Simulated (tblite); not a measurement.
**CH6F2Si2 (SMILES C[Si](F)(F)[SiH3]): IPEA1-xTB**

What is the energy change on altering one bond length of CH6F2Si2 at IPEA1-xTB? Input form: a Python script.

The calculation is run with tblite 0.8.0.

21 further runs of the same task are left out: 21 set aside as unsound or not needed.

## (1) The molecule

The species is CH6F2Si2 (11 atoms), meant as a singlet with charge 0. As SMILES, `C[Si](F)(F)[SiH3]`. The coordinates come from a PBE0-D4/def2-TZVP relaxation.

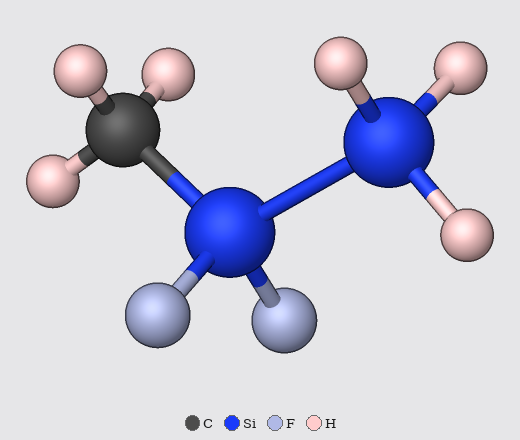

Viewed from a chosen angle; carbon dark grey, silicon blue, fluorine light blue, hydrogen pink.

## (2) Energy and gradient at IPEA1-xTB

The input, xtb_job.py:

```python
# IPEA1-xTB energy and gradient
import json
import numpy as np
from tblite.interface import Calculator

symbols = ["C", "Si", "F", "F", "Si", "H", "H", "H", "H", "H", "H"]
numbers = np.array([6, 14, 9, 9, 14, 1, 1, 1, 1, 1, 1])
positions = np.array([
    [-1.040900, -1.282700, 0.621400],
    [0.477100, -0.598200, -0.178200],
    [1.752000, -1.067500, 0.662900],
    [0.634800, -1.260700, -1.623600],
    [0.568700, 1.732100, -0.419900],
    [-0.976900, -2.372400, 0.681400],
    [-1.157000, -0.888900, 1.633800],
    [-1.932900, -1.021900, 0.047000],
    [0.480000, 2.375600, 0.918400],
    [1.839500, 2.135400, -1.075700],
    [-0.579100, 2.192600, -1.246700],
]) / 0.5291772

xtb = Calculator("IPEA1-xTB", numbers, positions, charge=0, uhf=0)
xtb.set("accuracy", 0.1)
xtb.add("spin-polarization", 1.0)
sp = xtb.singlepoint()

print(f"E(total): {sp.get('energy') * 627.5095:.8f} kcal/mol")
eps = np.atleast_2d(sp.get("orbital-energies")) * 27.211386
occ = np.atleast_2d(sp.get("orbital-occupations"))
filled = occ.sum(axis=0) if eps.shape[0] == 1 else occ[0]
homo = np.nonzero(filled > 0.5)[0].max()
print(f"HOMO {eps[0, homo]:.4f} eV")
if homo + 1 < eps.shape[1]:
    print(f"LUMO {eps[0, homo + 1]:.4f} eV, gap {eps[0, homo + 1] - eps[0, homo]:.4f} eV")
mu = sp.get("dipole") * 2.541746
print(f"Dipole moment: {np.linalg.norm(mu):.4f} D, components " + " ".join(f"{c:.4f}" for c in mu))
q = sp.get("charges")
g = sp.get("gradient")
print("atom     charge      dE/dx        dE/dy        dE/dz   (Eh/bohr)")
for i, s in enumerate(symbols):
    print(f"{s:<2}{i + 1:<3} {q[i]:9.4f} {g[i, 0]:12.7f} {g[i, 1]:12.7f} {g[i, 2]:12.7f}")
print(f"gradient norm {np.linalg.norm(g):.6f} Eh/bohr")
out = {k: np.asarray(sp.get(k)).tolist() for k in ("energy", "gradient", "charges", "dipole", "orbital-energies", "orbital-occupations")}
out.update(symbols=symbols, positions=(positions * 0.529177210903).tolist())
json.dump(out, open("results.json", "w"))
```

The run is started by

```sh
$ python xtb_job.py
```

The log of the run:

```text
------------------------------------------------------------
  cycle        total energy    energy error   density error
------------------------------------------------------------
      1     -20.43887245986  -2.0588548E+01   3.4081630E-01
      2     -20.54362477089  -1.0475231E-01   1.9390807E-01
      3     -20.51075111356   3.2873657E-02   1.0329049E-01
      4     -20.56450683957  -5.3755726E-02   1.4328225E-02
      5     -20.56632410287  -1.8172633E-03   2.8669087E-03
      6     -20.56632748480  -3.3819285E-06   1.0006305E-03
      7     -20.56633085744  -3.3726398E-06   2.1583856E-04
      8     -20.56633106139  -2.0395550E-07   4.3275080E-05
      9     -20.56633107490  -1.3509606E-08   1.5361126E-05
     10     -20.56633107731  -2.4069742E-09   7.5273061E-06
     11     -20.56633107776  -4.4673243E-10   2.0253748E-06
     12     -20.56633107781  -5.2086335E-11   2.9608281E-08
------------------------------------------------------------

 total:                                   0.037 sec
E(total): -12905.56813147 kcal/mol
HOMO -11.3231 eV
LUMO -6.6329 eV, gap 4.6902 eV
Dipole moment: 2.6437 D, components -2.3622 0.3894 1.1213
atom     charge      dE/dx        dE/dy        dE/dz   (Eh/bohr)
C 1     -0.1035    0.0021726    0.0016664   -0.0011672
Si2      0.3563   -0.0286399   -0.0237447    0.0159866
F 3     -0.1735    0.0045079    0.0002223    0.0032225
F 4     -0.1735    0.0002390   -0.0005113   -0.0055037
Si5      0.1141   -0.0001489    0.0028379   -0.0001554
H 6      0.0416    0.0068310    0.0045937   -0.0037295
H 7      0.0405    0.0074623    0.0037447   -0.0045491
H 8      0.0405    0.0078926    0.0038305   -0.0036251
H 9     -0.0471   -0.0018736    0.0043256    0.0200042
H 10    -0.0483    0.0187050    0.0013448   -0.0092667
H 11    -0.0471   -0.0171481    0.0016902   -0.0112165
gradient norm 0.057121 Eh/bohr
```

Wall time 0.3 s (1 thread of Intel Xeon at 2.50GHz (Skylake/Cascade Lake), shared host).

## (3) The distorted shape

The input, run.py:

```python
import json
import numpy as np
from tblite.interface import Calculator

symbols = ["C", "Si", "F", "F", "Si", "H", "H", "H", "H", "H", "H"]
numbers = np.array([6, 14, 9, 9, 14, 1, 1, 1, 1, 1, 1])
positions = np.array([  # bohr
    [-2.116021, -1.797976, 2.539987],
    [0.752583, -0.504459, 1.028962],
    [3.161795, -1.391307, 2.618410],
    [1.199598, -2.382378, -3.068159],
    [0.925682, 3.899170, 0.572215],
    [-1.995078, -3.857211, 2.653370],
    [-2.335418, -1.053802, 4.453145],
    [-3.801657, -1.305136, 1.454528],
    [0.758064, 5.115209, 3.101235],
    [3.327146, 4.661297, -0.667068],
    [-1.243345, 4.769389, -0.990211],
])

calculator = Calculator("IPEA1-xTB", numbers, positions, charge=0, uhf=0)
calculator.set("verbosity", 0)
calculator.set("accuracy", 0.1)
calculator.add("spin-polarization", 1.0)
sp = calculator.singlepoint()

print(f"E(total): {sp.get('energy') * 27.211386:.8f} eV")
eps = np.atleast_2d(sp.get("orbital-energies")) * 27.211386
occ = np.atleast_2d(sp.get("orbital-occupations"))
filled = occ.sum(axis=0) if eps.shape[0] == 1 else occ[0]
homo = np.nonzero(filled > 0.5)[0].max()
print("  MO   occupation   energy/eV")
for i in range(max(0, homo - 4), min(eps.shape[1], homo + 5)):
    print(f"{i + 1:4d} {filled[i]:10.4f} {eps[0, i]:12.4f}")
mu = sp.get("dipole") * 2.541746
print(f"Dipole moment: {np.linalg.norm(mu):.4f} D, components " + " ".join(f"{c:.4f}" for c in mu))
q = sp.get("charges")
g = sp.get("gradient")
print("atom     charge      dE/dx        dE/dy        dE/dz   (Eh/bohr)")
for i, s in enumerate(symbols):
    print(f"{s:<2}{i + 1:<3} {q[i]:9.4f} {g[i, 0]:12.7f} {g[i, 1]:12.7f} {g[i, 2]:12.7f}")
print(f"gradient norm {np.linalg.norm(g):.6f} Eh/bohr")
out = {k: np.asarray(sp.get(k)).tolist() for k in ("energy", "gradient", "charges", "dipole", "orbital-energies", "orbital-occupations")}
out.update(symbols=symbols, positions=(positions * 0.529177210903).tolist())
json.dump(out, open("results.json", "w"))
```

The run is started by

```sh
$ python run.py
```

The log of the run:

```text
E(total): -556.74478827 eV
  MO   occupation   energy/eV
  12     1.0000     -13.4018
  13     1.0000     -12.5064
  14     1.0000     -12.2018
  15     1.0000     -12.1596
  16     1.0000     -11.8285
  17     0.0000      -8.1861
  18     0.0000      -7.1298
  19     0.0000      -6.2612
  20     0.0000      -5.8730
Dipole moment: 7.6603 D, components -3.1594 3.1920 6.2056
atom     charge      dE/dx        dE/dy        dE/dz   (Eh/bohr)
C 1     -0.0869    0.0010240    0.0077424    0.0102482
Si2      0.4433   -0.0373456    0.0005367    0.0488844
F 3     -0.1406    0.0127744   -0.0006240    0.0140236
F 4     -0.4608    0.0091833   -0.0331841   -0.0712233
Si5      0.1768   -0.0022890    0.0016274    0.0108947
H 6      0.0567    0.0066479    0.0048513   -0.0034905
H 7      0.0646    0.0028112    0.0010071   -0.0039672
H 8      0.0524    0.0071333    0.0036850   -0.0028734
H 9     -0.0305   -0.0015842    0.0087566    0.0183761
H 10    -0.0379    0.0179574    0.0023908   -0.0094504
H 11    -0.0371   -0.0163127    0.0032109   -0.0114222
gradient norm 0.110065 Eh/bohr
```

Wall time 0.31 s (1 thread of Intel Xeon at 2.50GHz (Skylake/Cascade Lake), shared host).

## (4) Results

At IPEA1-xTB:

| quantity | value |
| --- | --- |
| first shape: total energy | -20.56633 Eh |
| first shape: dipole moment | 2.64 D |
| first shape: HOMO energy | -11.32 eV |
| first shape: LUMO energy | -6.63 eV |
| first shape: HOMO–LUMO gap | 4.69 eV |
| first shape: largest force on an atom | 2.082 eV/Å |
| distorted shape: total energy | -20.45999 Eh |
| distorted shape: dipole moment | 7.66 D |
| distorted shape: HOMO energy | -11.83 eV |
| distorted shape: LUMO energy | -8.19 eV |
| distorted shape: HOMO–LUMO gap | 3.64 eV |
| distorted shape: largest force on an atom | 4.068 eV/Å |
| energy change with the Si2–F4 bond stretched from 1.598 to 2.397 Å | 2.894 eV |

With the Si2–F4 bond stretched from 1.598 to 2.397 Å the energy rises by 2.89 eV (67 kcal/mol). The first shape isn't relaxed at this level, so the change isn't measured from a minimum. The largest force (first shape) is 2.08 eV/Å: the shape isn't a stationary point for this species at this level. Mulliken charges (first shape) run from -0.17 on F3 to +0.36 on Si2. Mulliken charges (distorted shape) run from -0.46 on F4 to +0.44 on Si2.
